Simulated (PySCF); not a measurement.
NMR shielding calculation, with input and output: C$_{3}$H$_{7}$NO

- system: C$_{3}$H$_{7}$NO
- method: GIAO B97-2/IGLO-III NMR shielding, non-relativistic, gas phase (PySCF 2.14.0)

The geometry comes from this level: GFN2-xTB. It belongs to a series of runs on one base structure; here: B97-2/IGLO-III; aux def2-universal-jkfit. Figures and captions count atoms from 1; the log counts them from 0 in places.

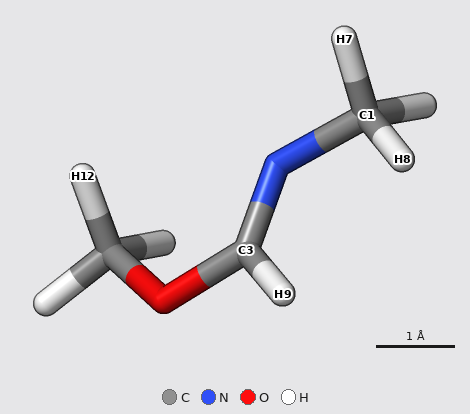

**Figure 1.** The structure (stick view, seen at a tilt; atoms are numbered from 1 in the order of the input). Bond lengths as drawn: C–H 1.09 to 1.10 Å, C–N 1.26 to 1.43 Å and C–O 1.33 to 1.42 Å.

**Results in brief**

| quantity | value |
| --- | --- |
| outcome | converged |
| total energy | −248.495024 hartree |
| HOMO | −7.12 eV |
| LUMO | 0.55 eV |
| dipole moment | 0.28 D |
| isotropic shielding, C | 26.0 to 143.0 ppm |
| isotropic shielding, N | −0.4 ppm |
| isotropic shielding, O | 193.0 ppm |
| isotropic shielding, H | 24.0 to 28.8 ppm |
| hardware | 1 CPU thread, shared host |
| wall time | 21 s |
| peak memory | 0.81 GiB |

**Notes**

Settings chosen away from the usual ones: B97-2/IGLO-III; aux def2-universal-jkfit.

**The input**
```
{"job": {"kind": "nmr", "xc": "B97-2", "basis": "IGLO-III", "pop": false, "scf": {"aux": "def2-universal-jkfit"}}, "charge": 0, "multiplicity": 1}
C      1.964939     0.498144    -0.114987
N      0.547818     0.321463    -0.032034
C      0.066039    -0.818382     0.181133
O     -1.237971    -1.060683     0.270788
C     -2.082254     0.065678     0.109174
H      2.202628     0.918820    -1.092751
H      2.266840     1.221313     0.643545
H      2.527225    -0.434152     0.026593
H      0.641537    -1.745745     0.318366
H     -3.101854    -0.299100     0.209784
H     -1.929434     0.516242    -0.873426
H     -1.864315     0.815717     0.871919
```

The first line tells a small driver script what to run in PySCF; the rest is the geometry in Å.

Launched with:
```bash
OMP_NUM_THREADS=1 python <driver script> task.json out
```

**Log**
```
final grid: 93432 points
cycle   1  E = -248.4311730945  dE =  5.876e-01  |g| = 5.767e-01  |ddm| = 2.105e+00
cycle   2  E = -248.3575660921  dE =  7.361e-02  |g| = 8.540e-01  |ddm| = 8.937e-01
cycle   3  E = -248.4940083421  dE = -1.364e-01  |g| = 7.094e-02  |ddm| = 5.579e-01
cycle   4  E = -248.4945705901  dE = -5.622e-04  |g| = 4.690e-02  |ddm| = 4.701e-02
cycle   5  E = -248.4949688449  dE = -3.983e-04  |g| = 1.651e-02  |ddm| = 2.937e-02
cycle   6  E = -248.4950209127  dE = -5.207e-05  |g| = 3.788e-03  |ddm| = 1.013e-02
cycle   7  E = -248.4950240936  dE = -3.181e-06  |g| = 3.033e-04  |ddm| = 2.393e-03
cycle   8  E = -248.4950241119  dE = -1.828e-08  |g| = 1.335e-04  |ddm| = 2.811e-04
cycle   9  E = -248.4950241159  dE = -3.987e-09  |g| = 3.820e-05  |ddm| = 8.547e-05
cycle  10  E = -248.4950241162  dE = -3.042e-10  |g| = 6.354e-06  |ddm| = 2.838e-05
converged SCF energy = -248.4950241162

GIAO shielding tensors (ppm)
atom      isotropic    diamagn.    paramagn.     s11        s22        s33       span
  0 C      143.006     244.908    -101.902    123.340    125.296    180.382     57.042
  1 N       -0.431     328.557    -328.988   -262.824      9.815    251.716    514.540
  2 C       26.020     252.075    -226.055    -75.310     71.020     82.350    157.660
  3 O      192.953     384.726    -191.773     61.040    250.856    266.963    205.923
  4 C      129.623     247.937    -118.314    101.065    113.914    173.889     72.825
  5 H       28.420      28.923      -0.503     24.893     27.105     33.263      8.370
  6 H       28.418      28.834      -0.416     24.889     27.110     33.255      8.366
  7 H       28.754      29.068      -0.314     25.930     27.303     33.030      7.099
  8 H       24.049      30.582      -6.534     22.013     23.536     26.597      4.584
  9 H       28.330      27.862       0.468     24.940     27.098     32.953      8.013
 10 H       28.020      30.657      -2.638     24.853     26.169     33.036      8.183
 11 H       28.019      30.557      -2.539     24.852     26.171     33.033      8.181
```

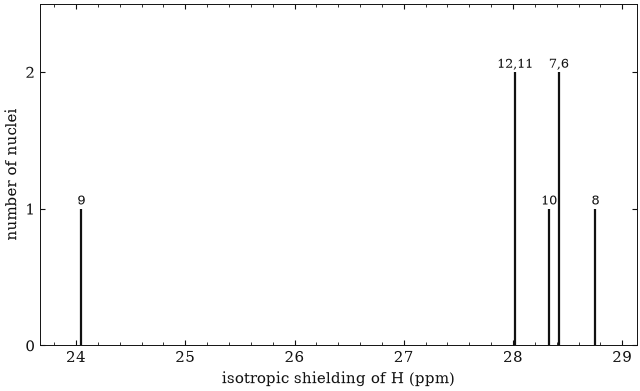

**Figure 2.** Isotropic shieldings of the hydrogen nuclei in this fixed geometry, labelled by atom number; shielding grows to the right, so chemical shift grows to the left. The least shielded is H9 (24.0 ppm), the most shielded H8 (28.8 ppm).

Hardware: one thread of Arm Neoverse V2. The machine was shared with other jobs.
